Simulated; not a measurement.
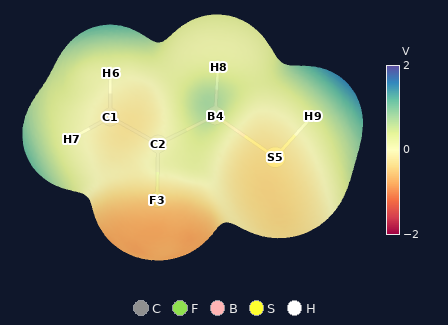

Figure. C2H4BFS. The molecular electrostatic potential painted on the density surface at 0.002 e/bohr³, seen across its widest extent; the colour scale runs from red (negative) to blue (positive).

Geometry: PBE0-D4/def2-TZVP.

All numbers below come from RKS PBE0-D4/def2-TZVPP.

Input

```
crystal:
  periodic: [false, false, false]
  atoms:
    - {symbol: C, position_ang: [0.639879, 0.281536, 1.576411]}
    - {symbol: C, position_ang: [-0.037237, -0.349111, 0.620357]}
    - {symbol: F, position_ang: [-0.685539, -1.491585, 0.940510]}
    - {symbol: B, position_ang: [-0.135728, 0.135431, -0.841010]}
    - {symbol: S, position_ang: [-1.080680, -0.821901, -1.998980]}
    - {symbol: H, position_ang: [1.162830, 1.196219, 1.333828]}
    - {symbol: H, position_ang: [0.683687, -0.093695, 2.592501]}
    - {symbol: H, position_ang: [0.418640, 1.136329, -1.169709]}
    - {symbol: H, position_ang: [-0.877253, -0.039523, -3.071009]}
basis:
  gaussian: {orbitals: def2-TZVPP}
hamiltonian: {xc: pbe0, dispersion: d4}
output: {orbitals: {seedname: orbitals}}
```

Launched as:

```sh
dft run in.yaml --threads 2 --pin off --events-out ev --progress --plain --max-ram 4352MiB
```

> Where is the surface potential most negative and most positive?

The most negative region (about −0.8 V) lies over F3, the most positive (about +1.5 V) over H9.

Time and hardware: the PBE0-D4/def2-TZVPP single point behind this (9 atoms in its input) took 4.3 s of wall time on 2 threads of Arm Neoverse V1. The host was shared, and the program was a development build.
